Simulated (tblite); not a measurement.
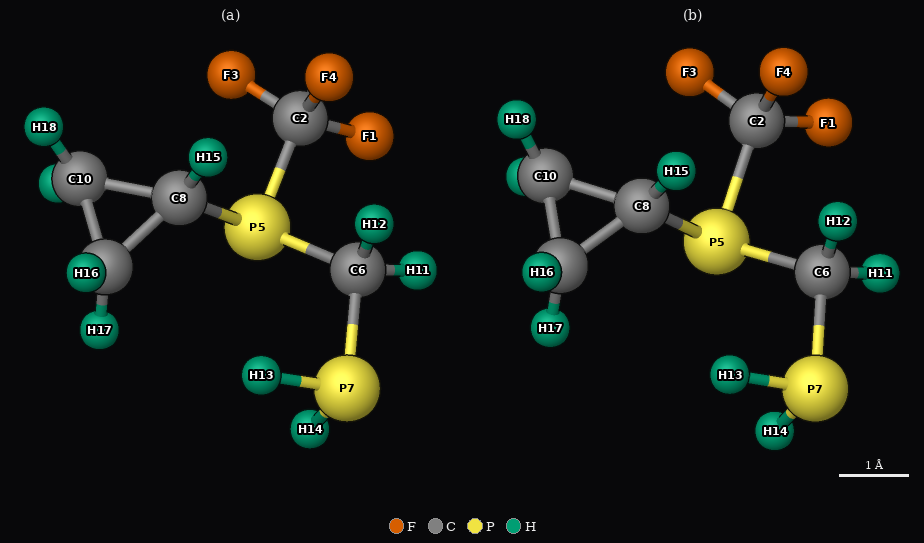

The structure of C5H9F3P2 before (left) and after (right) a relaxation, at one scale.

The picture is a ball-and-stick view, seen at a tilt.

Level of theory: GFN2-xTB geometry optimisation, gas phase in tblite 0.8.0. 

Describe what moved and what it gained.

Answer. The largest move after the best rigid fit is that of an H atom, 0.22 Å. Largest moves by element: H 0.22 Å, P 0.21 Å, F 0.21 Å, C 0.12 Å. Some distances before and after: C–P 1.767 → 1.896 Å, C–F 1.312 → 1.340 Å, H–P 1.422 → 1.397 Å, C–P 1.836 → 1.856 Å. Among the angles between lasting bonds that change: C–P–C 102.4° → 95.0°, F–C–P 106.4° → 113.9°, F–C–F 113.5° → 107.2°. After 85 geometry steps the energy has fallen by 59.8 kJ/mol. The run took 0.61 s on 1 thread of Intel(R) Xeon(R) 6975P-C, with other jobs on the host.
